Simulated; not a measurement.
TiH₃Cl₂O₂F: geometry relaxation

The run: geometry relaxation of TiH₃Cl₂O₂F. Method and program: RKS BLYP-D4/def2-SVP.

The input holds or restrains some coordinates. It belongs to a series of runs on one base structure; here: pulled along the bonds that form and break, towards end A. Figures and captions count atoms from 1; the log counts them from 0 in places.

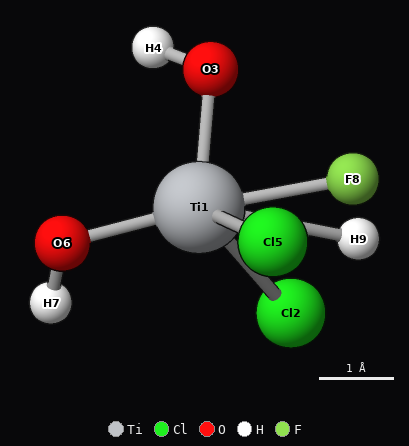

**Figure 1.** The input geometry (ball-and-stick view, seen on its broad side; atoms are numbered from 1 in the order of the input). Sticks mark near contacts. Bond lengths as drawn: Cl–Ti 2.37 to 2.72 Å, F–Ti 2.13 Å, H–O 1.01 Å, H–Ti 2.37 Å and O–Ti 1.92 Å.

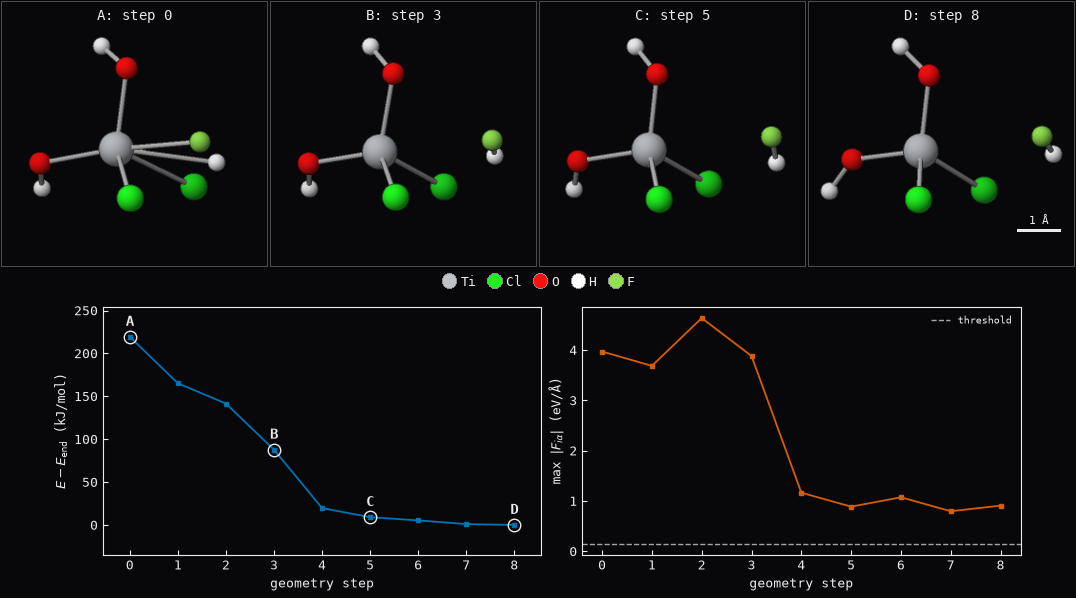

**Figure 2.** Frames of the restrained relaxation (ball-and-stick view, seen at a tilt) above the curves, on which the letters mark them (the first geometry is step 0 here and step 1 in the log).

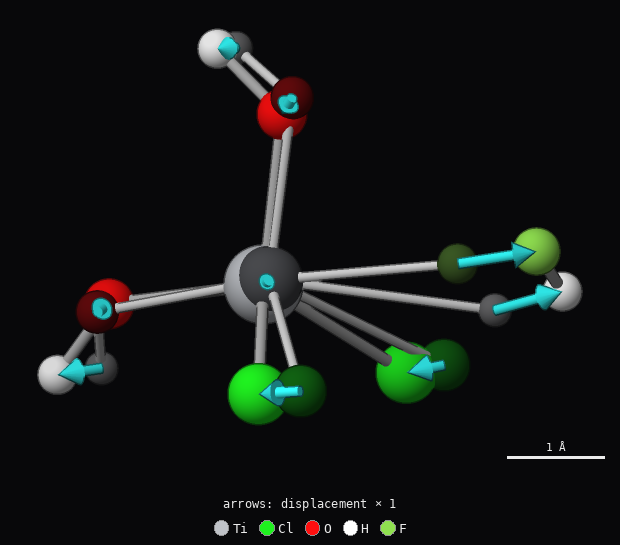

**Figure 3.** Start (faint) and end (solid) with the displacements as teal arrows, at true length (ball-and-stick view, seen at a tilt). The two geometries are laid on each other by the best rigid fit. The energy falls by 219.3 kJ/mol in 8 geometry steps. Largest force component: 4 eV/Å at the start, 0.91 eV/Å at the end. F8 moves most after the best rigid fit: 0.83 Å. Largest moves by element: F 0.83 Å, H 0.81 Å, Cl 0.53 Å, O 0.29 Å, Ti 0.17 Å. Among the contacts that change: Ti1–F8 2.130 → 3.023 Å, Ti1–H9 2.372 → 3.101 Å, Ti1–Cl2 2.720 → 2.346 Å, F8–H9 1.287 → 0.934 Å. New bonds form: F8–H9 (1.29 → 0.93 Å). Bonds break: Ti1–F8 (2.13 → 3.02 Å). Among the angles that change: Ti1–O6–H7 109.5° → 137.0°, Ti1–O3–H4 109.5° → 125.4°, Cl2–Ti1–O6 109.5° → 104.0°. (Atoms are counted from 1 in the order of the input.)

These pictures come from the run below.

## The input
```yaml
crystal:
  periodic: [false, false, false]
  atoms:
    - { symbol: Ti, position_ang: [0.0, 0.0, 0.0] }
    - { symbol: Cl, position_ang: [0.0, 0.0, 2.72] }
    - { symbol: O, position_ang: [1.8106, 0.0, -0.6394] }
    - { symbol: H, position_ang: [2.1269, -0.9521, -0.756] }
    - { symbol: Cl, position_ang: [-1.1163, 1.9339, -0.7892] }
    - { symbol: O, position_ang: [-0.9043, -1.5667, -0.6394] }
    - { symbol: H, position_ang: [-1.359, -2.0324, 0.133] }
    - { symbol: F, position_ang: [0.7985, 1.8569, 0.6716] }
    - { symbol: H, position_ang: [0.5895, 1.3709, 1.8444] }
basis:
  gaussian: { orbitals: def2-SVP }
hamiltonian:
  xc: blyp
  dispersion: d4
relax:
  f_tol: 0.15
  max_steps: 25
  restrain:
    - { distance: [0, 7], at: 3.03, k: 30.0 }
    - { distance: [8, 1], at: 2.57, k: 30.0 }
    - { distance: [0, 1], at: 2.37, k: 30.0 }
    - { distance: [8, 7], at: 0.92, k: 30.0 }
```

Run as:
```bash
dft run input.yaml --threads 4 --pin off --max-ram 5120MiB --backend cpu --events-out ev --progress --plain --runs-dir out
```

## Output
```
The last accepted step is kept in [file] (removed where the run ends without a failure and the disk answers)
Engine: dft, aarch64-unknown-linux-gnu
Functional definition: BLYP
  parameter beta = 0.0042
  parameter a = 0.04918
  parameter b = 0.132
  parameter c = 0.2533
  parameter d = 0.349
  exchange = b88_x(beta = beta)
  correlation = lyp_c(a = a, b = b, c = c, d = d)
1378 factors; their error is unknown
mean field evaluation 1: about -54989.9626 eV, gradient 9.8e1 eV
mean field evaluation 2: about -54326.0002 eV, gradient 4.5e2 eV
mean field evaluation 4: about -54743.1653 eV, gradient 3.4e2 eV
mean field evaluation 8: about -54997.7649 eV, gradient 7.5e1 eV
mean field evaluation 16: about -55008.6423 eV, gradient 1.2e-5 eV
mean field -55008.64233669 eV, -2021.5303196765 hartree, gradient 1.2e-5 eV, S^2 0.000000; 0 other end points of the search recorded, 0 dependent functions left out
the calculation of the forces begins
reference -55008.64282243 eV, -2021.5303375269 hartree; 42, 42 occupied and 82, 82 virtual orbitals, 1378 factors
relax step   1: F+E_penalty+E_count = -55009.14557953 eV  Δ(F+E_penalty+E_count) = +0.000e0 eV  max|allowed force component| = 3.970e0 eV/Å  E_restraint = 26.58377103 eV  max|allowed force component, restraints' pulls added| = 2.453e1 eV/Å  Δτ_max = 0.0000 Å  (57 SCF iters, accepted)
  distance Ti 0 - F 7 = 2.1300 Å
  distance H 8 - Cl 1 = 1.7302 Å
  distance Ti 0 - Cl 1 = 2.7200 Å
  distance H 8 - F 7 = 1.2866 Å
these checks for a lower state are left out or cut short: starts, cluster_reference, orbital_swaps, neighbouring_geometries, increment
1378 factors; their error is unknown
mean field -55009.20458847 eV, -2021.5509820482 hartree, gradient 1.6e-5 eV, S^2 0.000000; 0 other end points of the search recorded, 0 dependent functions left out
the calculation of the forces begins
reference -55009.20507430 eV, -2021.5509999023 hartree; 42, 42 occupied and 82, 82 virtual orbitals, 1378 factors
relax step   2: F+E_penalty+E_count = -55009.70689743 eV  Δ(F+E_penalty+E_count) = -5.613e-1 eV  max|allowed force component| = 3.685e0 eV/Å  E_restraint = 11.69584424 eV  max|allowed force component, restraints' pulls added| = 1.688e1 eV/Å  Δτ_max = 0.1931 Å  (42 SCF iters, accepted)
  distance Ti 0 - F 7 = 2.4158 Å
  distance H 8 - Cl 1 = 2.0283 Å
  distance Ti 0 - Cl 1 = 2.6519 Å
  distance H 8 - F 7 = 1.0918 Å
these checks for a lower state are left out or cut short: starts, cluster_reference, orbital_swaps, neighbouring_geometries, increment
1378 factors; their error is unknown
mean field evaluation 32: about -55009.4478 eV, gradient 1.9e-5 eV
mean field -55009.44782467 eV, -2021.5599208136 hartree, gradient 1.9e-5 eV, S^2 0.000000; 0 other end points of the search recorded, 0 dependent functions left out
the calculation of the forces begins
reference -55009.44830888 eV, -2021.5599386082 hartree; 42, 42 occupied and 82, 82 virtual orbitals, 1378 factors
relax step   3: F+E_penalty+E_count = -55009.95173983 eV  Δ(F+E_penalty+E_count) = -2.448e-1 eV  max|allowed force component| = 4.635e0 eV/Å  E_restraint = 3.33724337 eV  max|allowed force component, restraints' pulls added| = 9.584e0 eV/Å  Δτ_max = 0.1946 Å  (42 SCF iters, accepted)
  distance Ti 0 - F 7 = 2.6755 Å
  distance H 8 - Cl 1 = 2.3141 Å
  distance Ti 0 - Cl 1 = 2.5468 Å
  distance H 8 - F 7 = 0.9252 Å
these checks for a lower state are left out or cut short: starts, cluster_reference, orbital_swaps, neighbouring_geometries, increment
1378 factors; their error is unknown
mean field -55009.99750510 eV, -2021.5801211970 hartree, gradient 1.1e-5 eV, S^2 0.000000; 0 other end points of the search recorded, 0 dependent functions left out
the calculation of the forces begins
reference -55009.99798888 eV, -2021.5801389755 hartree; 42, 42 occupied and 82, 82 virtual orbitals, 1378 factors
relax step   4: F+E_penalty+E_count = -55010.50917512 eV  Δ(F+E_penalty+E_count) = -5.574e-1 eV  max|allowed force component| = 3.881e0 eV/Å  E_restraint = 0.45789071 eV  max|allowed force component, restraints' pulls added| = 5.049e0 eV/Å  Δτ_max = 0.1948 Å  (36 SCF iters, accepted)
  distance Ti 0 - F 7 = 2.8831 Å
  distance H 8 - Cl 1 = 2.4906 Å
  distance Ti 0 - Cl 1 = 2.4196 Å
  distance H 8 - F 7 = 0.9059 Å
these checks for a lower state are left out or cut short: starts, cluster_reference, orbital_swaps, neighbouring_geometries, increment
1378 factors; their error is unknown
mean field -55010.68650324 eV, -2021.6054414116 hartree, gradient 1.7e-5 eV, S^2 0.000000; 0 other end points of the search recorded, 0 dependent functions left out
the calculation of the forces begins
reference -55010.68698468 eV, -2021.6054591043 hartree; 42, 42 occupied and 82, 82 virtual orbitals, 1378 factors
relax step   5: F+E_penalty+E_count = -55011.21414866 eV  Δ(F+E_penalty+E_count) = -7.050e-1 eV  max|allowed force component| = 1.166e0 eV/Å  E_restraint = 0.01324043 eV  max|allowed force component, restraints' pulls added| = 1.149e0 eV/Å  Δτ_max = 0.1909 Å  (39 SCF iters, accepted)
  distance Ti 0 - F 7 = 3.0268 Å
  distance H 8 - Cl 1 = 2.5854 Å
  distance Ti 0 - Cl 1 = 2.3456 Å
  distance H 8 - F 7 = 0.9262 Å
these checks for a lower state are left out or cut short: starts, cluster_reference, orbital_swaps, neighbouring_geometries, increment
1378 factors; their error is unknown
mean field -55010.80070021 eV, -2021.6096380728 hartree, gradient 1.3e-5 eV, S^2 0.000000; 0 other end points of the search recorded, 0 dependent functions left out
the calculation of the forces begins
reference -55010.80118295 eV, -2021.6096558130 hartree; 42, 42 occupied and 82, 82 virtual orbitals, 1378 factors
relax step   6: F+E_penalty+E_count = -55011.32414122 eV  Δ(F+E_penalty+E_count) = -1.100e-1 eV  max|allowed force component| = 8.879e-1 eV/Å  E_restraint = 0.01616966 eV  max|allowed force component, restraints' pulls added| = 4.910e-1 eV/Å  Δτ_max = 0.1997 Å  (40 SCF iters, accepted)
  distance Ti 0 - F 7 = 3.0276 Å
  distance H 8 - Cl 1 = 2.5740 Å
  distance Ti 0 - Cl 1 = 2.3413 Å
  distance H 8 - F 7 = 0.9353 Å
these checks for a lower state are left out or cut short: starts, cluster_reference, orbital_swaps, neighbouring_geometries, increment
1378 factors; their error is unknown
mean field -55010.84624672 eV, -2021.6113118763 hartree, gradient 2.4e-5 eV, S^2 0.000000; 0 other end points of the search recorded, 0 dependent functions left out
the calculation of the forces begins
reference -55010.84673002 eV, -2021.6113296370 hartree; 42, 42 occupied and 82, 82 virtual orbitals, 1378 factors
relax step   7: F+E_penalty+E_count = -55011.36275427 eV  Δ(F+E_penalty+E_count) = -3.861e-2 eV  max|allowed force component| = 1.074e0 eV/Å  E_restraint = 0.01449778 eV  max|allowed force component, restraints' pulls added| = 4.211e-1 eV/Å  Δτ_max = 0.1997 Å  (39 SCF iters, accepted)
  distance Ti 0 - F 7 = 3.0264 Å
  distance H 8 - Cl 1 = 2.5659 Å
  distance Ti 0 - Cl 1 = 2.3441 Å
  distance H 8 - F 7 = 0.9363 Å
these checks for a lower state are left out or cut short: starts, cluster_reference, orbital_swaps, neighbouring_geometries, increment
1378 factors; their error is unknown
mean field evaluation 64: about -55010.4667 eV, gradient 1.2e1 eV
mean field -55010.88965278 eV, -2021.6129070195 hartree, gradient 7.8e-6 eV, S^2 0.000000; 0 other end points of the search recorded, 0 dependent functions left out
the calculation of the forces begins
reference -55010.89013645 eV, -2021.6129247941 hartree; 42, 42 occupied and 82, 82 virtual orbitals, 1378 factors
relax step   8: F+E_penalty+E_count = -55011.40732258 eV  Δ(F+E_penalty+E_count) = -4.457e-2 eV  max|allowed force component| = 7.970e-1 eV/Å  E_restraint = 0.01716752 eV  max|allowed force component, restraints' pulls added| = 3.034e-1 eV/Å  Δτ_max = 0.2000 Å  (40 SCF iters, accepted)
  distance Ti 0 - F 7 = 3.0228 Å
  distance H 8 - Cl 1 = 2.5664 Å
  distance Ti 0 - Cl 1 = 2.3398 Å
  distance H 8 - F 7 = 0.9329 Å
these checks for a lower state are left out or cut short: starts, cluster_reference, orbital_swaps, neighbouring_geometries, increment
1378 factors; their error is unknown
mean field -55010.90062285 eV, -2021.6133101620 hartree, gradient 9.1e-6 eV, S^2 0.000000; 0 other end points of the search recorded, 0 dependent functions left out
the calculation of the forces begins
reference -55010.90110629 eV, -2021.6133279282 hartree; 42, 42 occupied and 82, 82 virtual orbitals, 1378 factors
relax step   9: F+E_penalty+E_count = -55011.41822268 eV  Δ(F+E_penalty+E_count) = -1.090e-2 eV  max|allowed force component| = 9.085e-1 eV/Å  E_restraint = 0.01276483 eV  max|allowed force component, restraints' pulls added| = 1.231e-1 eV/Å  Δτ_max = 0.1736 Å  (38 SCF iters, accepted)
  distance Ti 0 - F 7 = 3.0232 Å
  distance H 8 - Cl 1 = 2.5638 Å
  distance Ti 0 - Cl 1 = 2.3461 Å
  distance H 8 - F 7 = 0.9339 Å
1378 factors; their error is unknown
mean field evaluation 96: about -55010.9006 eV, gradient 1.8e-2 eV
mean field -55010.90062285 eV, -2021.6133101620 hartree, gradient 9.1e-6 eV, S^2 0.000000; 1 other end points of the search recorded, 0 dependent functions left out
the calculation of the forces begins
reference -55010.90110629 eV, -2021.6133279282 hartree; 42, 42 occupied and 82, 82 virtual orbitals, 1378 factors
Total energy: -55011.41870613 eV, -2021.6323493713 hartree
Atom 0 at    -0.050354    -0.148557     0.083879 Å, force     0.025986     0.164740     0.908527 eV/Å
Atom 1 at    -0.216365    -0.131544     2.424031 Å, force     0.139550     0.145709    -0.843755 eV/Å
Atom 2 at     1.629325    -0.192473    -0.513639 Å, force    -0.009385    -0.000421    -0.019800 eV/Å
Atom 3 at     2.035449    -0.930453    -1.010115 Å, force     0.014956     0.006729     0.005166 eV/Å
Atom 4 at    -1.293183     1.409801    -0.886374 Å, force    -0.016236     0.006803    -0.007926 eV/Å
Atom 5 at    -0.749321    -1.707363    -0.384351 Å, force    -0.000336    -0.030445     0.036387 eV/Å
Atom 6 at    -1.592786    -2.179976    -0.251227 Å, force     0.011681     0.044603    -0.026597 eV/Å
Atom 7 at     1.199095     2.403746     1.115421 Å, force     0.026921    -0.020315    -0.453071 eV/Å
Atom 8 at     0.984040     2.087320     1.967375 Å, force    -0.193137    -0.317402     0.401069 eV/Å
Dipole moment:    -0.035277    -0.667805    -0.134175 e Å
```

## Trajectory as extended XYZ (Å, eV, eV/Å), 9 frames, from step=1 to step=9
```
9
Properties=species:S:1:pos:R:3:forces:R:3 step=1 energy=-55009.14558
Ti    0.0000    0.0000    0.0000    1.0409   1.2915  -1.4772
Cl    0.0000    0.0000    2.7200    0.2242   0.5084  -1.7321
O     1.8106    0.0000   -0.6394   -2.0284  -1.7946   0.6341
H     2.1269   -0.9521   -0.7560   -0.2862   0.9583  -0.1510
Cl   -1.1163    1.9339   -0.7892   -0.8101  -1.7448  -0.7704
O    -0.9043   -1.5667   -0.6394    0.7158   1.3610   2.2918
H    -1.3590   -2.0324    0.1330    0.3032   0.2594  -1.0630
F     0.7985    1.8569    0.6716    0.5710  -1.2475   3.9699
H     0.5895    1.3709    1.8444    0.2696   0.4082  -1.7022
9
Properties=species:S:1:pos:R:3:forces:R:3 step=2 energy=-55009.70690
Ti   -0.0397   -0.1097    0.0313    1.5861   2.7422  -0.6437
Cl   -0.0560   -0.1305    2.6830    0.0554   0.1018  -2.0716
O     1.7781   -0.0167   -0.6282   -2.3247  -1.5447   0.8768
H     2.1259   -0.9466   -0.7588   -0.1458   0.6814  -0.1492
Cl   -1.1195    1.9060   -0.7927   -0.2004  -2.0610  -0.1311
O    -0.9059   -1.5722   -0.6287    0.4090   0.5323   1.3311
H    -1.3603   -2.0348    0.1271   -0.0107  -0.0950  -0.5812
F     0.8704    1.9995    0.7789   -0.0490  -1.7659   3.6849
H     0.6530    1.5154    1.7330    0.6800   1.4090  -2.3160
9
Properties=species:S:1:pos:R:3:forces:R:3 step=3 energy=-55009.95174
Ti   -0.0782   -0.2117    0.0655    2.5581   4.6348   0.1212
Cl   -0.1095   -0.2562    2.6118   -0.0046  -0.0358  -2.1124
O     1.7382   -0.0371   -0.6111   -2.4139  -1.3726   1.0292
H     2.1251   -0.9404   -0.7610   -0.0530   0.4462  -0.1588
Cl   -1.1163    1.8695   -0.7873    0.0802  -2.1972   0.2596
O    -0.9073   -1.5801   -0.6204   -0.3691  -0.9649   0.2191
H    -1.3641   -2.0408    0.1221   -0.3001  -0.4186  -0.2522
F     0.9332    2.1299    0.8730    0.7112   0.3508  -0.4856
H     0.7248    1.6774    1.6526   -0.2088  -0.4428   1.3801
9
Properties=species:S:1:pos:R:3:forces:R:3 step=4 energy=-55010.50917
Ti   -0.0902   -0.2259    0.0768    1.9713   3.8809  -0.0496
Cl   -0.1529   -0.3585    2.4919    0.0424   0.1029  -1.6372
O     1.6791   -0.0706   -0.5800   -1.8125  -1.0728   0.8328
H     2.1181   -0.9385   -0.7661   -0.0849   0.3552  -0.1013
Cl   -1.1141    1.7847   -0.7736    0.2314  -1.8709   0.4420
O    -0.9100   -1.6048   -0.6101   -0.3167  -0.8720   0.0998
H    -1.3813   -2.0619    0.1214   -0.3075  -0.4268  -0.1726
F     1.0222    2.2919    0.9347    0.8407   0.9688  -1.3863
H     0.7750    1.7940    1.6500   -0.5642  -1.0653   1.9723
9
Properties=species:S:1:pos:R:3:forces:R:3 step=5 energy=-55011.21415
Ti   -0.1062   -0.1513   -0.0035    1.1655   0.4082   0.7509
Cl   -0.1820   -0.3933    2.3283    0.0280   0.3011  -0.9427
O     1.6235   -0.1128   -0.5482   -0.5704  -0.5017   0.1009
H     2.0815   -0.9547   -0.7761   -0.0658   0.2460  -0.0172
Cl   -1.1498    1.6229   -0.7593   -0.3623   0.0778  -0.1780
O    -0.8805   -1.6484   -0.5883   -0.1287  -0.1169   0.3197
H    -1.4028   -2.0749    0.1299   -0.0543  -0.1969  -0.2786
F     1.1476    2.4048    1.0240    0.2803   0.2335  -0.5585
H     0.8146    1.9182    1.7382   -0.2923  -0.4511   0.8035
9
Properties=species:S:1:pos:R:3:forces:R:3 step=6 energy=-55011.32414
Ti   -0.0586   -0.1423   -0.0151    0.2543   0.2047   0.7719
Cl   -0.1341   -0.3117    2.3188    0.0346   0.1709  -0.8879
O     1.6205   -0.1804   -0.6359   -0.1088  -0.2696   0.0629
H     2.0745   -1.0353   -0.8040   -0.0149   0.1651  -0.0800
Cl   -1.2000    1.5962   -0.7606   -0.1169   0.0026  -0.0991
O    -0.8574   -1.6471   -0.5793   -0.0357   0.0064   0.4910
H    -1.4312   -2.1127    0.0732    0.0556  -0.0023  -0.3124
F     1.1941    2.3795    1.0973    0.0954  -0.0619  -0.2663
H     0.7380    2.0644    1.8506   -0.1637  -0.2161   0.3198
9
Properties=species:S:1:pos:R:3:forces:R:3 step=7 energy=-55011.36275
Ti   -0.0558   -0.0925   -0.0624    0.0231  -0.1282   1.0738
Cl   -0.2141   -0.2360    2.2719    0.0870   0.2271  -0.7741
O     1.6207   -0.1837   -0.6652    0.0155  -0.0971  -0.0773
H     2.0529   -1.0312   -0.9066   -0.0262   0.1484  -0.0071
Cl   -1.3046    1.5340   -0.9189    0.0435  -0.0452  -0.0366
O    -0.7648   -1.6848   -0.4726   -0.3921  -0.0206   0.3771
H    -1.4567   -2.1203    0.0889    0.3970   0.2243  -0.4211
F     1.2450    2.3292    1.2036    0.0245  -0.0404  -0.3649
H     0.8232    2.0959    2.0063   -0.1725  -0.2682   0.2301
9
Properties=species:S:1:pos:R:3:forces:R:3 step=8 energy=-55011.40732
Ti   -0.0514   -0.1327    0.0471    0.0987   0.2200   0.6779
Cl   -0.2341   -0.1885    2.3791    0.1578   0.1758  -0.7970
O     1.6163   -0.1771   -0.5921   -0.0447  -0.0614   0.0912
H     2.0454   -0.9739   -0.9653   -0.0099   0.0527  -0.0110
Cl   -1.2576    1.4818   -0.8854   -0.0184  -0.0595   0.0256
O    -0.7571   -1.6881   -0.4468   -0.2314  -0.1235   0.2012
H    -1.5335   -2.1722   -0.0882    0.2026   0.1355  -0.1543
F     1.2011    2.3941    1.1352    0.0637  -0.0220  -0.4802
H     0.9168    2.0671    1.9614   -0.2184  -0.3176   0.4467
9
Properties=species:S:1:pos:R:3:forces:R:3 step=9 energy=-55011.41822
Ti   -0.0504   -0.1486    0.0839    0.0260   0.1647   0.9085
Cl   -0.2164   -0.1315    2.4240    0.1396   0.1457  -0.8438
O     1.6293   -0.1925   -0.5136   -0.0094  -0.0004  -0.0198
H     2.0354   -0.9305   -1.0101    0.0150   0.0067   0.0052
Cl   -1.2932    1.4098   -0.8864   -0.0162   0.0068  -0.0079
O    -0.7493   -1.7074   -0.3844   -0.0003  -0.0304   0.0364
H    -1.5928   -2.1800   -0.2512    0.0117   0.0446  -0.0266
F     1.1991    2.4037    1.1154    0.0269  -0.0203  -0.4531
H     0.9840    2.0873    1.9674   -0.1931  -0.3174   0.4011
```

## Key numbers

```tsv
quantity	value
outcome	converged under the restraints of the input
total energy	−55011.4187 eV
mean-field energy	−55010.9011 eV
largest force (length of the vector) at the end, held atoms and coordinates included	0.924 eV/Å
hardware	4 threads of Arm Neoverse V2, 24 GiB of memory available, shared host
wall time	21 s (CPU time 79 s)
peak memory	0.2 GiB
```
